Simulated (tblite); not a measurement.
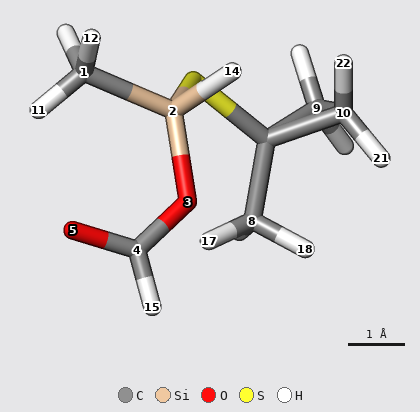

**Figure 1.** The structure as given in the input (stick view, seen at a tilt; atoms are numbered from 1 in the order of the input).

C6H12O2SSi: geometry relaxation

The run: geometry relaxation of C6H12O2SSi. Method and program: GFN2-xTB geometry optimisation, gas phase (tblite 0.8.0).

It belongs to a series of runs on one base structure; here: H on Si replaced by OCHO.

Input
```
{"job": {"kind": "relax", "xc": "GFN2-xTB", "basis": "xTB"}, "charge": 0, "multiplicity": 1}
C      2.872000    -0.369000     1.529500
Si     1.444700     0.380200     0.639800
O      1.478300     0.402200    -1.039500
C      2.494600    -0.116800    -1.801100
O      3.519100    -0.682100    -1.303100
S     -0.374800    -0.573800     1.319700
C     -1.644900    -0.147600     0.108000
C     -1.534200    -0.693000    -1.281100
C     -3.061000    -0.045600     0.625200
C     -2.290400     1.207700     0.328500
H      3.550600    -0.993500     0.976600
H      3.471200     0.441100     2.031700
H      2.427800    -1.016200     2.360900
H      1.317700     1.795800     1.095500
H      2.406200    -0.046500    -2.867200
H     -2.203700    -1.604600    -1.338300
H     -0.512600    -0.926400    -1.580400
H     -1.989600     0.052600    -1.955900
H     -3.198300    -0.357100     1.685000
H     -3.904100    -0.248600    -0.059600
H     -2.459300     1.772500    -0.622300
H     -1.819800     1.787800     1.147100
```

The first line tells a small driver script what to run in tblite; the rest is the geometry in Å.

Run on 1 CPU thread, shared host.

Launched with:
```bash
OMP_NUM_THREADS=1 python <driver script> task.json out
```

Log
```
step      E/eV     max force
  0    -873.06350    5.162
  1    -873.41767    6.113
  2    -873.62767    1.512
  3    -873.68010    0.633
  4    -873.75151    0.813
  5    -873.78551    0.727
  6    -873.83811    0.396
  7    -873.86632    0.372
  8    -873.89135    0.493
  9    -873.90507    0.334
 10    -873.91409    0.188
 11    -873.92016    0.158
 12    -873.92495    0.164
 13    -873.92875    0.137
 14    -873.93289    0.141
 15    -873.93739    0.156
 16    -873.94143    0.136
 17    -873.94426    0.113
 18    -873.94615    0.095
 19    -873.94777    0.087
 20    -873.94960    0.115
 21    -873.95169    0.158
 22    -873.95386    0.147
 23    -873.95582    0.137
 24    -873.95751    0.160
 25    -873.95916    0.137
 26    -873.96112    0.115
 27    -873.96349    0.117
 28    -873.96593    0.170
 29    -873.96812    0.186
 30    -873.97016    0.144
 31    -873.97232    0.117
 32    -873.97456    0.115
 33    -873.97666    0.124
 34    -873.97851    0.121
 35    -873.98029    0.110
 36    -873.98229    0.102
 37    -873.98449    0.094
 38    -873.98675    0.118
 39    -873.98897    0.115
 40    -873.99117    0.097
 41    -873.99330    0.103
 42    -873.99525    0.085
 43    -873.99549    0.188
 44    -873.99824    0.106
 45    -873.99962    0.098
 46    -874.00310    0.119
 47    -874.00442    0.100
 48    -874.00603    0.075
 49    -874.00682    0.068
 50    -874.00749    0.067
 51    -874.00817    0.061
 52    -874.00896    0.070
 53    -874.00961    0.051
 54    -874.01005    0.038
 55    -874.01038    0.036
 56    -874.01071    0.039
 57    -874.01104    0.033
 58    -874.01133    0.034
 59    -874.01160    0.043
 60    -874.01200    0.050
 61    -874.01267    0.059
 62    -874.01353    0.052
 63    -874.01426    0.046
 64    -874.01472    0.045
 65    -874.01507    0.046
 66    -874.01550    0.045
 67    -874.01600    0.040
 68    -874.01645    0.046
 69    -874.01676    0.044
 70    -874.01705    0.038
 71    -874.01740    0.038
 72    -874.01790    0.046
 73    -874.01817    0.057
 74    -874.01840    0.048
 75    -874.01864    0.039
 76    -874.01898    0.042
 77    -874.01938    0.067
 78    -874.01981    0.088
 79    -874.02027    0.083
 80    -874.02081    0.060
 81    -874.02141    0.064
 82    -874.02200    0.068
 83    -874.02239    0.243
 84    -874.02313    0.116
 85    -874.02413    0.068
 86    -874.02576    0.078
 87    -874.02678    0.158
 88    -874.02754    0.120
 89    -874.02851    0.102
 90    -874.03018    0.163
 91    -874.03307    0.157
 92    -874.03519    0.590
 93    -874.03646    0.315
 94    -874.04056    0.190
 95    -874.04204    0.180
 96    -874.04334    0.164
 97    -874.04414    0.060
 98    -874.04457    0.152
 99    -874.04492    0.089
100    -874.04518    0.040
101    -874.04572    0.142
102    -874.04620    0.191
103    -874.04712    0.224
104    -874.04816    0.206
105    -874.04946    0.141
106    -874.05059    0.071
107    -874.05126    0.042
108    -874.05159    0.106
109    -874.05128    0.263
110    -874.05225    0.041
111    -874.05266    0.046
112    -874.05445    0.054
113    -874.05524    0.065
114    -874.05635    0.143
115    -874.05768    0.073
116    -874.05903    0.095
117    -874.05995    0.173
118    -874.06095    0.077
119    -874.06199    0.119
120    -874.06324    0.115
121    -874.06428    0.129
122    -874.06574    0.077
123    -874.06671    0.166
124    -874.06737    0.187
125    -874.06820    0.073
126    -874.06889    0.068
127    -874.06949    0.044
128    -874.07002    0.078
129    -874.07060    0.053
130    -874.07107    0.060
131    -874.07142    0.063
132    -874.07167    0.038
133    -874.07190    0.034
134    -874.07218    0.041
135    -874.07250    0.038
136    -874.07281    0.043
137    -874.07314    0.051
138    -874.07346    0.048
139    -874.07373    0.046
140    -874.07395    0.036
141    -874.07417    0.035
142    -874.07438    0.037
143    -874.07457    0.028
144    -874.07472    0.024
145    -874.07486    0.037
146    -874.07496    0.041
147    -874.07506    0.042
148    -874.07516    0.032
149    -874.07526    0.024
150    -874.07539    0.026
151    -874.07557    0.028
152    -874.07581    0.036
153    -874.07611    0.040
154    -874.07641    0.042
155    -874.07669    0.052
156    -874.07696    0.049
157    -874.07733    0.051
158    -874.07772    0.052
159    -874.07821    0.047
160    -874.07882    0.059
161    -874.07932    0.085
162    -874.07956    0.111
163    -874.07999    0.041
164    -874.08019    0.028
165    -874.08039    0.038
166    -874.08051    0.018
167    -874.08059    0.014
168    -874.08064    0.016
169    -874.08070    0.016
170    -874.08075    0.019
171    -874.08081    0.016
172    -874.08086    0.015
173    -874.08092    0.021
174    -874.08098    0.025
175    -874.08104    0.021
176    -874.08112    0.017
177    -874.08119    0.018
178    -874.08128    0.016
179    -874.08136    0.023
180    -874.08144    0.022
181    -874.08150    0.027
182    -874.08155    0.017
183    -874.08158    0.018
184    -874.08162    0.012
185    -874.08164    0.008
```

Trajectory as extended XYZ (Å, eV, eV/Å), 5 of the 186 frames kept, from step=0 to step=185
```
22
Properties=species:S:1:pos:R:3:forces:R:3 step=0 energy=-873.06350
C     2.8720   -0.3690    1.5295    0.3800  -0.4800   2.4330
Si    1.4447    0.3802    0.6398   -0.9700   0.9280  -0.1320
O     1.4783    0.4022   -1.0395    1.8520  -0.8960  -1.3960
C     2.4946   -0.1168   -1.8011    2.8370  -1.6480   3.9260
O     3.5191   -0.6821   -1.3031   -4.1170   2.3220  -2.0750
S    -0.3748   -0.5738    1.3197    0.2440  -0.3990  -0.1620
C    -1.6449   -0.1476    0.1080   -0.7380   0.4700   0.0960
C    -1.5342   -0.6930   -1.2811   -0.9950  -0.6130  -0.4580
C    -3.0610   -0.0456    0.6252   -0.1250   0.1360   0.7050
C    -2.2904    1.2077    0.3285    1.0810   0.3700  -0.3990
H     3.5506   -0.9935    0.9766    0.0480  -0.0360  -0.2210
H     3.4712    0.4411    2.0317   -0.5380  -0.8900  -0.4740
H     2.4278   -1.0162    2.3609    0.7590   0.7920  -0.8730
H     1.3177    1.7958    1.0955    0.0100  -0.3240  -0.5570
H     2.4062   -0.0465   -2.8672   -0.5390   0.2990  -0.4420
H    -2.2037   -1.6046   -1.3383    1.0400   0.6680  -0.1400
H    -0.5126   -0.9264   -1.5804   -0.3040   0.0120   0.0010
H    -1.9896    0.0526   -1.9559    0.4470  -0.3840   0.0040
H    -3.1983   -0.3571    1.6850   -0.1380   0.5000  -0.9880
H    -3.9041   -0.2486   -0.0596    0.6840  -0.1740   0.5850
H    -2.4593    1.7725   -0.6223   -0.1920  -0.3790   1.1930
H    -1.8198    1.7878    1.1471   -0.7250  -0.2750  -0.6240
22
Properties=species:S:1:pos:R:3:forces:R:3 step=46 energy=-874.00310
C     2.7705   -0.3972    1.7053    0.0220  -0.0050   0.0220
Si    1.3530    0.3018    0.6755   -0.0430   0.0000   0.0060
O     1.4929    0.2666   -0.9915   -0.0150  -0.0260  -0.0070
C     2.4712   -0.0765   -1.7928   -0.0010   0.0040   0.0170
O     3.5651   -0.4152   -1.4649    0.0680  -0.0100   0.0050
S    -0.3670   -0.8835    1.1541   -0.0050   0.0220  -0.0310
C    -1.6392   -0.1966    0.0482    0.0540   0.0370   0.0490
C    -1.5577   -0.7264   -1.3607   -0.0460   0.0500   0.0980
C    -2.9703    0.0747    0.6812    0.0290  -0.0750  -0.0100
C    -2.0709    1.2144    0.3098    0.0050   0.0190  -0.0270
H     3.4184   -1.0455    1.1249   -0.0080  -0.0180  -0.0790
H     3.3866    0.4037    2.0990    0.0300   0.0310   0.0120
H     2.3905   -0.9680    2.5466   -0.0050  -0.0120   0.0280
H     1.0809    1.7249    0.8474   -0.0030  -0.0030   0.0120
H     2.1430   -0.0078   -2.8481    0.0070   0.0060   0.0200
H    -1.7412   -1.7987   -1.3710    0.0270  -0.0290   0.0140
H    -0.5727   -0.5339   -1.7787   -0.0140  -0.0130  -0.0180
H    -2.3022   -0.2394   -1.9845   -0.0490   0.0140  -0.0400
H    -3.0782   -0.1483    1.7312   -0.0250  -0.0140  -0.0070
H    -3.8571   -0.1172    0.0970   -0.0100   0.0260  -0.0200
H    -2.3176    1.8245   -0.5455   -0.0530   0.0240  -0.0160
H    -1.6085    1.7630    1.1168    0.0340  -0.0270  -0.0290
22
Properties=species:S:1:pos:R:3:forces:R:3 step=92 energy=-874.03519
C     2.7522   -0.5231    1.6356    0.0800  -0.0230   0.0340
Si    1.3677    0.2478    0.6129   -0.0380   0.0010   0.0640
O     1.5513    0.0038   -1.0352    0.1160   0.0210  -0.0790
C     2.6708    0.0455   -1.7198    0.4180  -0.0290   0.1100
O     3.7700    0.2418   -1.2849   -0.5780  -0.0230  -0.1170
S    -0.4104   -0.7969    1.1895    0.0780   0.0420  -0.0050
C    -1.6984   -0.1611    0.0804    0.0050   0.0220  -0.0720
C    -1.6310   -0.7290   -1.3119   -0.0060  -0.0090  -0.0710
C    -3.0246    0.1103    0.7228    0.0030  -0.0740  -0.0300
C    -2.1597    1.2501    0.2738   -0.0040  -0.0200   0.0340
H     3.2515   -1.3105    1.0767   -0.0080  -0.0200  -0.0130
H     3.5091    0.2117    1.8895    0.0020   0.0250  -0.0090
H     2.3789   -0.9537    2.5594   -0.0250   0.0130   0.0130
H     1.2005    1.6950    0.7180   -0.0130  -0.0300   0.0160
H     2.4710   -0.1485   -2.7907   -0.0100   0.0230   0.0360
H    -1.5978   -1.8173   -1.2761   -0.0350   0.0360   0.0000
H    -0.7381   -0.3750   -1.8288   -0.0350  -0.0270   0.0580
H    -2.5068   -0.4167   -1.8800    0.0340  -0.0560  -0.0030
H    -3.1172   -0.0744    1.7815    0.0210   0.0340   0.0070
H    -3.9159   -0.1260    0.1630   -0.0290   0.0130  -0.0370
H    -2.4453    1.7976   -0.6131   -0.0040   0.0320   0.0500
H    -1.6883    1.8481    1.0364    0.0290   0.0510   0.0130
22
Properties=species:S:1:pos:R:3:forces:R:3 step=139 energy=-874.07373
C     2.7797   -0.5774    1.6615   -0.0080  -0.0080  -0.0220
Si    1.3579    0.1146    0.6268    0.0020  -0.0100  -0.0200
O     1.5807   -0.2783   -0.9941   -0.0030   0.0040   0.0140
C     2.5798    0.1826   -1.7064   -0.0180  -0.0210   0.0130
O     3.3955    0.9654   -1.3279    0.0410   0.0190   0.0080
S    -0.4412   -0.8965    1.1792   -0.0140  -0.0040  -0.0030
C    -1.6877   -0.1818    0.0587    0.0040   0.0080   0.0040
C    -1.6483   -0.7554   -1.3317    0.0000   0.0050  -0.0090
C    -3.0041    0.1534    0.6893    0.0060   0.0190   0.0110
C    -2.0668    1.2507    0.2779    0.0060   0.0000   0.0080
H     3.0510   -1.5769    1.3282   -0.0090  -0.0100   0.0000
H     3.6591    0.0524    1.5677   -0.0030   0.0010  -0.0070
H     2.5176   -0.6408    2.7120   -0.0140   0.0240   0.0030
H     1.1674    1.5576    0.6896    0.0010   0.0080   0.0060
H     2.5698   -0.2529   -2.7210   -0.0110   0.0110  -0.0070
H    -1.7899   -1.8348   -1.2948    0.0020   0.0240  -0.0030
H    -0.6889   -0.5486   -1.8024   -0.0100  -0.0170  -0.0040
H    -2.4395   -0.3158   -1.9367    0.0130  -0.0260  -0.0130
H    -3.1205   -0.0391    1.7439   -0.0120   0.0010   0.0040
H    -3.9011   -0.0072    0.1094    0.0180  -0.0170   0.0080
H    -2.3130    1.8457   -0.5899    0.0030  -0.0100   0.0080
H    -1.5677    1.8026    1.0597    0.0060  -0.0010   0.0000
22
Properties=species:S:1:pos:R:3:forces:R:3 step=185 energy=-874.08164
C     2.7660   -0.5769    1.6486   -0.0030   0.0000   0.0000
Si    1.3457    0.1318    0.6275   -0.0010  -0.0010   0.0020
O     1.5650   -0.1846   -1.0095    0.0000   0.0020   0.0020
C     2.6054    0.2433   -1.6823    0.0020  -0.0010  -0.0030
O     3.4856    0.9188   -1.2447   -0.0050  -0.0010  -0.0010
S    -0.4340   -0.9271    1.1507   -0.0030   0.0070  -0.0030
C    -1.6884   -0.2048    0.0459    0.0040   0.0010   0.0020
C    -1.6705   -0.7897   -1.3411    0.0000   0.0000   0.0030
C    -2.9918    0.1453    0.6956    0.0000  -0.0040  -0.0010
C    -2.0502    1.2316    0.2668    0.0000  -0.0010   0.0000
H     2.8580   -1.6511    1.5025    0.0010  -0.0040  -0.0010
H     3.7048   -0.1147    1.3602    0.0060  -0.0020  -0.0020
H     2.6132   -0.4013    2.7079   -0.0010   0.0000   0.0060
H     1.1479    1.5719    0.7382   -0.0020   0.0000   0.0020
H     2.5628   -0.1063   -2.7288   -0.0010   0.0010  -0.0040
H    -1.8538   -1.8620   -1.2947    0.0050   0.0020   0.0030
H    -0.7025   -0.6267   -1.8113   -0.0060   0.0030   0.0020
H    -2.4426   -0.3290   -1.9545    0.0040  -0.0010   0.0000
H    -3.0966   -0.0433    1.7522    0.0000   0.0010   0.0000
H    -3.8974   -0.0128    0.1292    0.0000   0.0000  -0.0050
H    -2.3034    1.8266   -0.5987    0.0000  -0.0030  -0.0010
H    -1.5335    1.7803    1.0394   -0.0010   0.0010  -0.0010
```

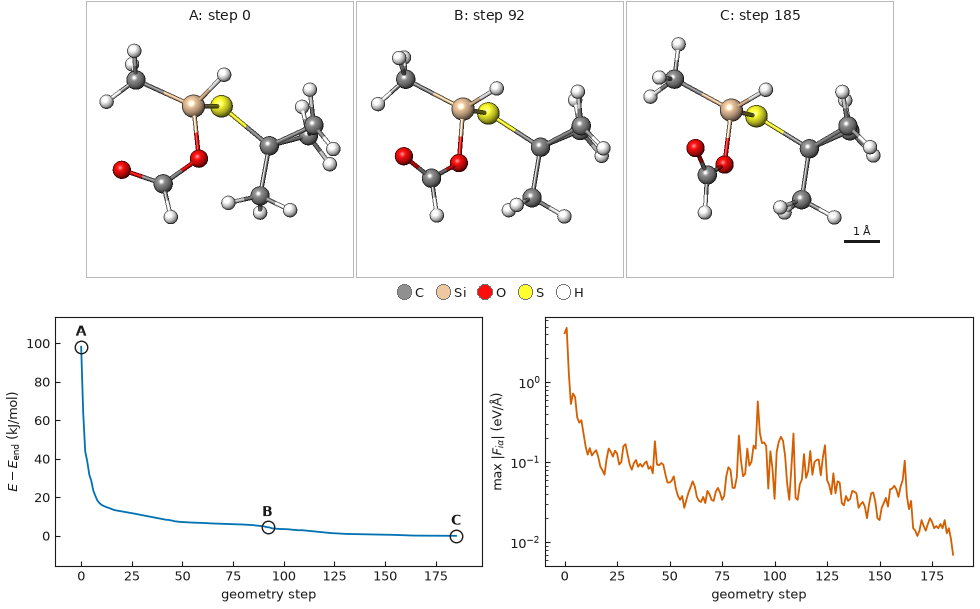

**Figure 2.** Frames of the relaxation (ball-and-stick view, seen at a tilt) above the curves, on which the letters mark them (steps are counted from 0).

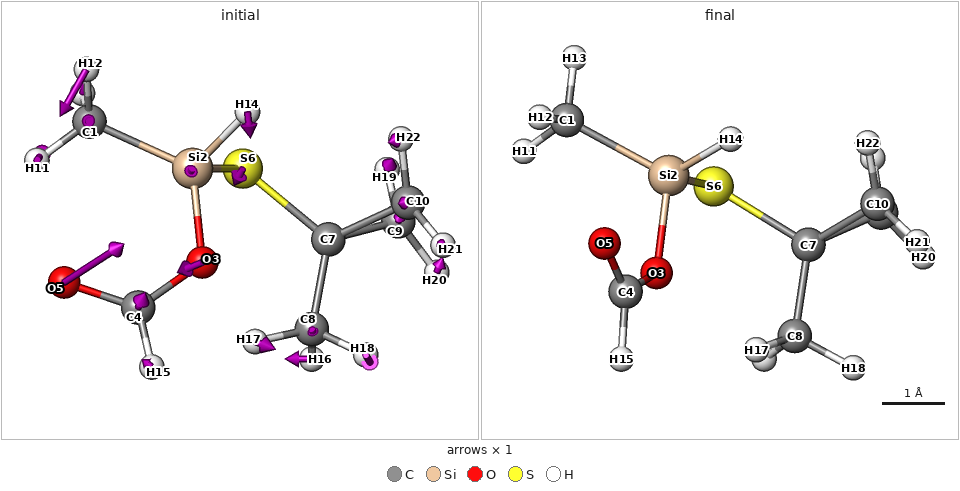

**Figure 3.** Before (left) and after (right) the relaxation, at one scale (ball-and-stick view, seen at a tilt). The pink arrows give the displacements, at true length. Over 185 geometry steps the energy falls by 98.2 kJ/mol. The largest force component goes from 4.1 to 0.007 eV/Å. The atom that moves furthest after the best rigid fit is O5 (1.62 Å). By element the largest moves are O 1.62 Å, H 1.08 Å, C 0.40 Å, S 0.39 Å, Si 0.26 Å. Distances before and after: C4–O5 1.272 → 1.193 Å, O3–C4 1.372 → 1.311 Å, C1–H13 1.143 → 1.085 Å, C1–Si2 1.841 → 1.887 Å. Among the angles that change: C1–Si2–H14 107.7° → 115.6°, Si2–C1–H11 118.5° → 111.2°, C1–Si2–O3 118.2° → 111.0°. (Atoms are counted from 1 in the order of the input.)

Summary

```tsv
quantity	value
outcome	converged
total energy	−874.0816 eV
wall time	2.3 s
peak memory	0.18 GiB
```

Hardware: one thread of Arm Neoverse V1. The machine was shared with other jobs.
